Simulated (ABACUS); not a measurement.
# Run report: Ta4NiO11, band-structure run (part 1 of 3)

The run: band-structure run of Ta4NiO11 (F-43m, 16 atoms in the cell). Method and program: Kohn-Sham DFT of a periodic cell, PBE, PseudoDojo NC SR 0.4.1 PBE standard, spin-polarised (ABACUS 3.10.1).

The structure was built on a prototype by a generator; it need not be a known phase. It belongs to a series of runs on one base structure; here: bands on the converged density.

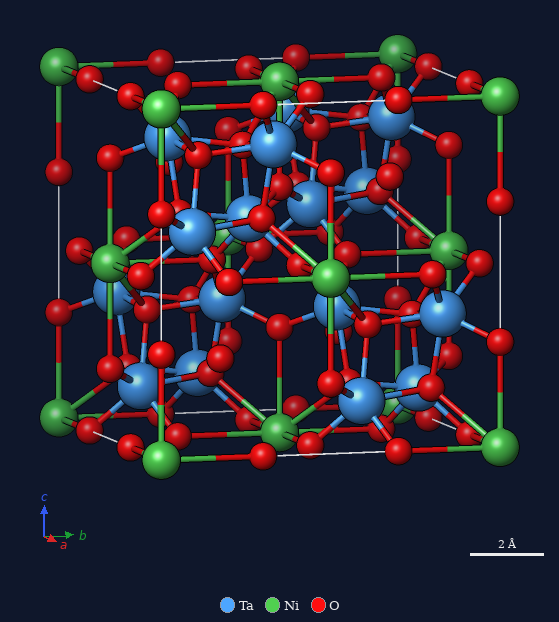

**Figure 1.** The input geometry (ball-and-stick view of the cell 4 times as large as that of the calculation, set on its symmetry axes, seen slightly off an axis). An atom can appear more than once, as a periodic image.

**The input**
```
INPUT_PARAMETERS
suffix              Ta4NiO11
calculation         nscf
basis_type          lcao
pseudo_dir          ./
orbital_dir         ./
symmetry            -1
dft_functional      pbe
ecutwfc             100.0
pseudo_rcut         7
nspin               2
nbands              89
ks_solver           genelpa
smearing_method     fd
smearing_sigma      0.00367493
scf_thr             1e-07
scf_nmax            100
mixing_type         broyden
mixing_beta         0.4
init_chg            file
out_band            1
```

**File STRU**
```
ATOMIC_SPECIES
Ta 180.9479 Ta.upf
Ni 58.6934 Ni.upf
O 15.9990 O.upf

NUMERICAL_ORBITAL
Ta_confined-atom_7au_3s2p2d1f.orb
Ni_confined-atom_7au_3s2p2d1f.orb
O_confined-atom_6au_2s2p1d.orb

LATTICE_CONSTANT
1.8897261246

LATTICE_VECTORS
0.0000000000 4.8671500000 4.8671500000
4.8671500000 0.0000000000 4.8671500000
4.8671500000 4.8671500000 0.0000000000

ATOMIC_POSITIONS
Direct

Ta
0.0
4
0.6300700000 0.1098000000 0.6300700000 1 1 1 mag 0
0.6300700000 0.6300700000 0.6300700000 1 1 1 mag 0
0.1098000000 0.6300700000 0.6300700000 1 1 1 mag 0
0.6300700000 0.6300700000 0.1098000000 1 1 1 mag 0

Ni
0.0
1
0.0000000000 0.0000000000 0.0000000000 1 1 1 mag 1

O
0.0
11
0.2500000000 0.2500000000 0.2500000000 1 1 1 mag 0
0.8434600000 0.4696200000 0.8434600000 1 1 1 mag 0
0.8434600000 0.8434600000 0.8434600000 1 1 1 mag 0
0.4696200000 0.8434600000 0.8434600000 1 1 1 mag 0
0.8434600000 0.8434600000 0.4696200000 1 1 1 mag 0
0.3002300000 0.6997700000 0.6997700000 1 1 1 mag 0
0.6997700000 0.3002300000 0.3002300000 1 1 1 mag 0
0.6997700000 0.6997700000 0.3002300000 1 1 1 mag 0
0.3002300000 0.3002300000 0.6997700000 1 1 1 mag 0
0.3002300000 0.6997700000 0.3002300000 1 1 1 mag 0
0.6997700000 0.3002300000 0.6997700000 1 1 1 mag 0
```

**File KPT**
```
K_POINTS
12
Line
0.00000000 0.00000000 0.00000000 6 // G
0.50000000 0.00000000 0.50000000 6 // X
0.50000000 0.25000000 0.75000000 6 // W
0.37500000 0.37500000 0.75000000 6 // K
0.00000000 0.00000000 0.00000000 6 // G
0.50000000 0.50000000 0.50000000 6 // L
0.62500000 0.25000000 0.62500000 6 // U
0.50000000 0.25000000 0.75000000 6 // W
0.50000000 0.50000000 0.50000000 6 // L
0.37500000 0.37500000 0.75000000 1 // K
0.62500000 0.25000000 0.62500000 6 // U
0.50000000 0.00000000 0.50000000 1 // X
```

Run as:
```bash
OMP_NUM_THREADS=1 mpirun -np 8 abacus > log
```

**Output**
```
ABACUS v3.10.1

               Atomic-orbital Based Ab-initio Computation at UStc

 ------------------------------------------------------------------------------------

 READING GENERAL INFORMATION
                           global_out_dir = OUT.Ta4NiO11/
                           global_in_card = INPUT
                               pseudo_dir = ./
                              orbital_dir = ./
                                    DSIZE = 8
                                    GSIZE = 1

 READING UNITCELL INFORMATION
                                    ntype = 3
                  lattice constant (Bohr) = 1.88973
              lattice constant (Angstrom) = 1

 READING ATOM TYPE 1
                               atom label = Ta
                      L=0, number of zeta = 3
                      L=1, number of zeta = 2
                      L=2, number of zeta = 2
                      L=3, number of zeta = 1
             number of atom for this type = 4
               magnetization of element 1 = 0

 READING ATOM TYPE 2
                               atom label = Ni
                      L=0, number of zeta = 3
                      L=1, number of zeta = 2
                      L=2, number of zeta = 2
                      L=3, number of zeta = 1
             number of atom for this type = 1
               magnetization of element 2 = 1

 READING ATOM TYPE 3
                               atom label = O
                      L=0, number of zeta = 2
                      L=1, number of zeta = 2
                      L=2, number of zeta = 1
             number of atom for this type = 11
               magnetization of element 3 = 0

                        TOTAL ATOM NUMBER = 16
DIRECT COORDINATES
    atom                   x                   y                   z     mag                  vx                  vy                  vz
taud_Ta1            0.6300700000        0.1098000000        0.6300700000  0.0000        0.0000000000        0.0000000000        0.0000000000
taud_Ta2            0.6300700000        0.6300700000        0.6300700000  0.0000        0.0000000000        0.0000000000        0.0000000000
taud_Ta3            0.1098000000        0.6300700000        0.6300700000  0.0000        0.0000000000        0.0000000000        0.0000000000
taud_Ta4            0.6300700000        0.6300700000        0.1098000000  0.0000        0.0000000000        0.0000000000        0.0000000000
taud_Ni1            0.0000000000        0.0000000000        0.0000000000  1.0000        0.0000000000        0.0000000000        0.0000000000
taud_O1            0.2500000000        0.2500000000        0.2500000000  0.0000        0.0000000000        0.0000000000        0.0000000000
taud_O2            0.8434600000        0.4696200000        0.8434600000  0.0000        0.0000000000        0.0000000000        0.0000000000
taud_O3            0.8434600000        0.8434600000        0.8434600000  0.0000        0.0000000000        0.0000000000        0.0000000000
taud_O4            0.4696200000        0.8434600000        0.8434600000  0.0000        0.0000000000        0.0000000000        0.0000000000
taud_O5            0.8434600000        0.8434600000        0.4696200000  0.0000        0.0000000000        0.0000000000        0.0000000000
taud_O6            0.3002300000        0.6997700000        0.6997700000  0.0000        0.0000000000        0.0000000000        0.0000000000
taud_O7            0.6997700000        0.3002300000        0.3002300000  0.0000        0.0000000000        0.0000000000        0.0000000000
taud_O8            0.6997700000        0.6997700000        0.3002300000  0.0000        0.0000000000        0.0000000000        0.0000000000
taud_O9            0.3002300000        0.3002300000        0.6997700000  0.0000        0.0000000000        0.0000000000        0.0000000000
taud_O10           0.3002300000        0.6997700000        0.3002300000  0.0000        0.0000000000        0.0000000000        0.0000000000
taud_O11           0.6997700000        0.3002300000        0.6997700000  0.0000        0.0000000000        0.0000000000        0.0000000000

                          Volume (Bohr^3) = 1556.15
                             Volume (A^3) = 230.597

 Lattice vectors: (Cartesian coordinate: in unit of a_0)
                   +0            +4.86715            +4.86715
             +4.86715                  +0            +4.86715
             +4.86715            +4.86715                  +0
 Reciprocal vectors: (Cartesian coordinate: in unit of 2 pi/a_0)
             -0.10273            +0.10273            +0.10273
             +0.10273            -0.10273            +0.10273
             +0.10273            +0.10273            -0.10273
 The esolver type has been set to : ksdft_lcao

                PAO radial cut off (Bohr) = 7

 Read in pseudopotential file is Ta.upf
                     pseudopotential type = NC
          exchange-correlation functional = PBE
                 nonlocal core correction = 1
                        valence electrons = 13
                                     lmax = 3
                           number of zeta = 4
                     number of projectors = 8
                           L of projector = 0
                           L of projector = 0
                           L of projector = 1
                           L of projector = 1
                           L of projector = 2
                           L of projector = 2
                           L of projector = 3
                           L of projector = 3
                PAO radial cut off (Bohr) = 7

 Read in pseudopotential file is Ni.upf
                     pseudopotential type = NC
          exchange-correlation functional = PBE
                 nonlocal core correction = 1
                        valence electrons = 18
                                     lmax = 2
                           number of zeta = 4
                     number of projectors = 6
                           L of projector = 0
                           L of projector = 0
                           L of projector = 1
                           L of projector = 1
                           L of projector = 2
                           L of projector = 2
                PAO radial cut off (Bohr) = 7

 Read in pseudopotential file is O.upf
                     pseudopotential type = NC
          exchange-correlation functional = PBE
                 nonlocal core correction = 1
                        valence electrons = 6
                                     lmax = 2
                           number of zeta = 2
                     number of projectors = 5
                           L of projector = 0
                           L of projector = 0
                           L of projector = 1
                           L of projector = 1
                           L of projector = 2
     initial pseudo atomic orbital number = 94
 The readin total magnetization is 1

 SETUP THE ELECTRONS NUMBER
            electron number of element Ta = 13
      total electron number of element Ta = 52
            electron number of element Ni = 18
      total electron number of element Ni = 18
             electron number of element O = 6
       total electron number of element O = 66
            AUTOSET number of electrons:  = 136
                           occupied bands = 68
                                   NLOCAL = 273
                                   NBANDS = 89
                                   NBANDS = 89
                                   NLOCAL = 273

%%%%%%%%%%%%%%%%%%%%%%%%%%%%%%%%%%%%%%%%%%%%%%%%%%%%%%%%%%%%%%%%%%%%%%%%%%%%%%%%%%%%%%%%%%%%%%%%%%%%%%%%%%
 Warning: the number of valence electrons in pseudopotential > 5 for Ta: [Xe] 4f14 5d3 6s2
 Warning: the number of valence electrons in pseudopotential > 10 for Ni: [Ar] 3d8 4s2
 Pseudopotentials with additional electrons can yield (more) accurate outcomes, but may be less efficient.
 If you're confident that your chosen pseudopotential is appropriate, you can safely ignore this warning.
%%%%%%%%%%%%%%%%%%%%%%%%%%%%%%%%%%%%%%%%%%%%%%%%%%%%%%%%%%%%%%%%%%%%%%%%%%%%%%%%%%%%%%%%%%%%%%%%%%%%%%%%%%

 SETUP THE PLANE WAVE BASIS
 energy cutoff for charge/potential (unit:Ry) = 400
            fft grid for charge/potential = [ 90, 90, 90 ]
                        fft grid division = [ 3, 3, 3 ]
        big fft grid for charge/potential = [ 30, 30, 30 ]
                                     nbxx = 3600
                                     nrxx = 97200

 SETUP PLANE WAVES FOR CHARGE/POTENTIAL
                    number of plane waves = 210631
                         number of sticks = 4675

 PARALLEL PW FOR CHARGE/POTENTIAL
     PROC   COLUMNS(POT)             PW
        1            584          26328
        2            585          26331
        3            585          26332
        4            585          26332
        5            584          26327
        6            584          26327
        7            584          26327
        8            584          26327
 --------------- sum -------------------
        8           4675         210631
                            number of |g| = 1138
                                  max |g| = 36.1769
                                  min |g| = 0.0844268

----------- Double Check Mixing Parameters Begin ------------
mixing_type: broyden
mixing_beta: 0.4
mixing_gg0: 1
mixing_gg0_min: 0.1
mixing_beta_mag: 1.6
mixing_gg0_mag: 0
mixing_ndim: 8
----------- Double Check Mixing Parameters End ------------

 SETUP K-POINTS
                                    nspin = 2
                                   nkstot = 62
K-POINTS DIRECT COORDINATES
 KPOINTS    DIRECT_X    DIRECT_Y    DIRECT_Z  WEIGHT
       1  0.00000000  0.00000000  0.00000000  1.0000
       2  0.08333333  0.00000000  0.08333333  1.0000
       3  0.16666667  0.00000000  0.16666667  1.0000
       4  0.25000000  0.00000000  0.25000000  1.0000
       5  0.33333333  0.00000000  0.33333333  1.0000
       6  0.41666667  0.00000000  0.41666667  1.0000
       7  0.50000000  0.00000000  0.50000000  1.0000
       8  0.50000000  0.04166667  0.54166667  1.0000
       9  0.50000000  0.08333333  0.58333333  1.0000
      10  0.50000000  0.12500000  0.62500000  1.0000
      11  0.50000000  0.16666667  0.66666667  1.0000
      12  0.50000000  0.20833333  0.70833333  1.0000
      13  0.50000000  0.25000000  0.75000000  1.0000
      14  0.47916667  0.27083333  0.75000000  1.0000
      15  0.45833333  0.29166667  0.75000000  1.0000
      16  0.43750000  0.31250000  0.75000000  1.0000
      17  0.41666667  0.33333333  0.75000000  1.0000
      18  0.39583333  0.35416667  0.75000000  1.0000
      19  0.37500000  0.37500000  0.75000000  1.0000
      20  0.31250000  0.31250000  0.62500000  1.0000
      21  0.25000000  0.25000000  0.50000000  1.0000
      22  0.18750000  0.18750000  0.37500000  1.0000
      23  0.12500000  0.12500000  0.25000000  1.0000
      24  0.06250000  0.06250000  0.12500000  1.0000
      25  0.00000000  0.00000000  0.00000000  1.0000
      26  0.08333333  0.08333333  0.08333333  1.0000
      27  0.16666667  0.16666667  0.16666667  1.0000
      28  0.25000000  0.25000000  0.25000000  1.0000
      29  0.33333333  0.33333333  0.33333333  1.0000
      30  0.41666667  0.41666667  0.41666667  1.0000
[... 32 further k points ...]

           k-point number in this process = 62
       minimum distributed K point number = 62
                             nks(nspin=2) = 124
                          nkstot(nspin=2) = 124

[... K-POINTS CARTESIAN COORDINATES: 124 rows ...]

[... K-POINTS DIRECT COORDINATES: 124 rows ...]
```

The ABACUS run behind this: 16 atoms in its input, one SCF iteration, on 8 MPI ranks of Intel Xeon 6975P-C (Granite Rapids).
